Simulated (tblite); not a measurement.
# GFN2-xTB run of C2H4O2S (SMILES SC1OCO1)

Aim: the energy change on altering one bond length of C2H4O2S at GFN2-xTB, from 2 runs. 

The results are computed with tblite 0.8.0.

13 further runs of the same task are left out: 13 set aside as unsound or not needed.

**1. Starting point**

C2H4O2S has 9 atoms, charge 0, and is taken as a singlet. SMILES: `SC1OCO1`. Geometry: relaxed at GFN2-xTB. This is one conformer, not always the lowest.

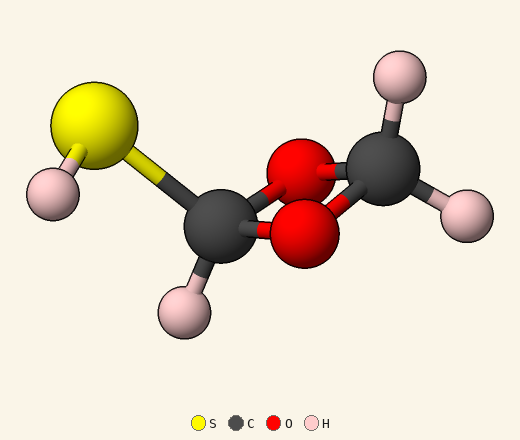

Viewed from a chosen angle; sulfur yellow, carbon dark grey, oxygen red, hydrogen pink.

**2. Energy and forces at GFN2-xTB**

script.py

```python
# GFN2-xTB energy and gradient with ASE
import json
import numpy as np
from ase import Atoms
from ase.units import Bohr
from tblite.ase import TBLite
from ase.units import Debye

molecule = Atoms(["S", "C", "O", "C", "O", "H", "H", "H", "H"], positions=Bohr * np.array([
    [-2.540151, 2.975260, -0.222459],
    [-1.286374, -0.268908, 0.024604],
    [0.102007, -0.939931, -2.108934],
    [2.262475, -0.874452, -0.537211],
    [0.788469, -0.452174, 1.651451],
    [-3.288067, 3.064059, 2.176114],
    [-2.857890, -1.536895, 0.481370],
    [3.287009, -2.671959, -0.490497],
    [3.532503, 0.704981, -0.974456],
]))
start = molecule.get_positions()

molecule.calc = TBLite(
    method="GFN2-xTB",
    charge=0,
    accuracy=0.1,
    spin_polarization=1.0,
    verbosity=0,
)
print(f"E: {molecule.get_potential_energy():.6f} eV")
print(f"Dipole: {np.linalg.norm(molecule.get_dipole_moment()) / Debye:.4f} D")
for a, q in zip(molecule, molecule.get_charges()):
    print(f"{a.symbol}{a.index + 1} {q:+.4f}")
print("Forces (eV/angstrom):")
for a, F in zip(molecule, molecule.get_forces()):
    print(f"{a.symbol:<2} {F[0]:11.6f} {F[1]:11.6f} {F[2]:11.6f}")
json.dump(dict(energy=molecule.get_potential_energy(), forces=molecule.get_forces().tolist(), dipole=molecule.get_dipole_moment().tolist(), charges=molecule.get_charges().tolist(),
               symbols=molecule.get_chemical_symbols(), start=start.tolist(), final=molecule.positions.tolist()), open("results.json", "w"))
```

Run with:

```
$ python script.py
```

Log:

```text
E: -480.524665 eV
Dipole: 2.2109 D
S1 -0.2620
C2 +0.3114
O3 -0.3123
C4 +0.2367
O5 -0.3213
H6 +0.1812
H7 +0.0464
H8 +0.0590
H9 +0.0609
Forces (eV/angstrom):
S     0.006530   -0.016382    0.016213
C    -0.015081    0.019287   -0.005496
O     0.000126    0.000448    0.007671
C    -0.021020   -0.010726    0.008476
O     0.005750   -0.002663   -0.011414
H     0.000361   -0.001501   -0.014933
H     0.004631    0.002582    0.002697
H     0.008390    0.006845   -0.002671
H     0.010315    0.002111   -0.000543
```

It took 0.47 s on 1 thread of Intel Xeon at 2.50GHz (Skylake/Cascade Lake), shared host.

**3. The distorted shape at the same level**

script.py

```python
"""GFN2-xTB energy and gradient"""
import json
import numpy as np
from tblite.interface import Calculator

symbols = ["S", "C", "O", "C", "O", "H", "H", "H", "H"]
numbers = np.array([16, 6, 8, 6, 8, 1, 1, 1, 1])
positions = np.array([
    [-1.777942, 2.335443, -0.137497],
    [-1.114472, 0.618703, -0.006757],
    [-0.379772, 0.263613, -1.135777],
    [0.763498, 0.298263, -0.304057],
    [-0.016512, 0.521723, 0.854133],
    [-2.173722, 2.382433, 1.131773],
    [-1.946082, -0.052287, 0.234953],
    [1.739410, -1.413940, -0.259560],
    [1.435568, 1.134063, -0.535437],
]) / 0.5291772

xtb = Calculator("GFN2-xTB", numbers, positions, charge=0, uhf=0)
xtb.set("accuracy", 0.1)
xtb.add("spin-polarization", 1.0)
wfn = xtb.singlepoint()

print(f"total energy: {wfn.get('energy') * 627.5095:.8f} kcal/mol")
eps = np.atleast_2d(wfn.get("orbital-energies")) * 27.211386
occ = np.atleast_2d(wfn.get("orbital-occupations"))
filled = occ.sum(axis=0) if eps.shape[0] == 1 else occ[0]
homo = np.nonzero(filled > 0.5)[0].max()
print("  MO   occupation   energy/eV")
for i in range(max(0, homo - 4), min(eps.shape[1], homo + 5)):
    print(f"{i + 1:4d} {filled[i]:10.4f} {eps[0, i]:12.4f}")
mu = wfn.get("dipole") * 2.541746
print(f"|mu|: {np.linalg.norm(mu):.4f} D, components " + " ".join(f"{c:.4f}" for c in mu))
q = wfn.get("charges")
g = wfn.get("gradient")
print("atom     charge      dE/dx        dE/dy        dE/dz   (Eh/bohr)")
for i, s in enumerate(symbols):
    print(f"{s:<2}{i + 1:<3} {q[i]:9.4f} {g[i, 0]:12.7f} {g[i, 1]:12.7f} {g[i, 2]:12.7f}")
print(f"gradient norm {np.linalg.norm(g):.6f} Eh/bohr")
out = {k: np.asarray(wfn.get(k)).tolist() for k in ("energy", "gradient", "charges", "dipole", "orbital-energies", "orbital-occupations")}
out.update(symbols=symbols, positions=(positions * 0.529177210903).tolist())
json.dump(out, open("results.json", "w"))
```

Run with:

```
$ python script.py
```

Log:

```text
------------------------------------------------------------
  cycle        total energy    energy error   density error
------------------------------------------------------------
      1     -17.31907684810  -1.7397461E+01   1.7912929E-01
      2     -17.45900949107  -1.3993264E-01   1.2198792E-01
      3     -17.53006760095  -7.1058110E-02   5.6639403E-02
      4     -17.54855840601  -1.8490805E-02   2.6212588E-02
      5     -17.55335333974  -4.7949337E-03   9.4333526E-03
      6     -17.55331929235   3.4047391E-05   4.2018212E-03
      7     -17.55342732900  -1.0803665E-04   9.7071323E-04
      8     -17.55342973653  -2.4075274E-06   3.3092762E-04
      9     -17.55343037716  -6.4062782E-07   1.2561647E-04
     10     -17.55343040934  -3.2185657E-08   5.4227625E-05
     11     -17.55343043374  -2.4402720E-08   2.1543461E-05
     12     -17.55343043996  -6.2199561E-09   4.2218088E-06
     13     -17.55343043999  -2.4272140E-11   1.0612916E-06
------------------------------------------------------------

 total:                                   0.038 sec
total energy: -11014.94435868 kcal/mol
  MO   occupation   energy/eV
  11     1.0000     -14.0099
  12     1.0000     -13.8839
  13     1.0000     -13.2777
  14     1.0000     -11.2443
  15     1.0000     -11.0534
  16     0.0000      -8.6098
  17     0.0000      -6.4990
  18     0.0000      -4.0773
  19     0.0000      -2.9159
|mu|: 1.4519 D, components -0.2787 -0.4211 1.3612
atom     charge      dE/dx        dE/dy        dE/dz   (Eh/bohr)
S 1     -0.2433   -0.0013445    0.0006400    0.0000676
C 2      0.3123    0.0001023    0.0073151   -0.0009830
O 3     -0.2826   -0.0130418    0.0007949   -0.0067093
C 4      0.2153   -0.0001871    0.0264176   -0.0033768
O 5     -0.2922   -0.0099649    0.0030089    0.0104352
H 6      0.1829   -0.0000334    0.0002265    0.0001434
H 7      0.0495    0.0001080    0.0002187   -0.0001285
H 8     -0.0361    0.0304836   -0.0528744    0.0012929
H 9      0.0941   -0.0061222    0.0142528   -0.0007415
gradient norm 0.071882 Eh/bohr
```

It took 0.65 s on 1 thread of Intel Xeon at 2.50GHz (Skylake/Cascade Lake), shared host.

**4. Results**

At GFN2-xTB:

| quantity | value |
| --- | --- |
| first shape: total energy | -17.65896 Eh |
| first shape: dipole moment | 2.21 D |
| first shape: largest force on an atom | 0.025 eV/Å |
| distorted shape: total energy | -17.55343 Eh |
| distorted shape: dipole moment | 1.45 D |
| distorted shape: HOMO energy | -11.05 eV |
| distorted shape: LUMO energy | -8.61 eV |
| distorted shape: HOMO–LUMO gap | 2.44 eV |
| distorted shape: largest force on an atom | 3.139 eV/Å |
| energy change with the C4–H8 bond stretched from 1.095 to 1.971 Å | 2.871 eV |

**Reading.** With the C4–H8 bond stretched from 1.095 to 1.971 Å the energy rises by 2.87 eV (66 kcal/mol). Mulliken charges (distorted shape) run from -0.29 on O5 to +0.31 on C2.
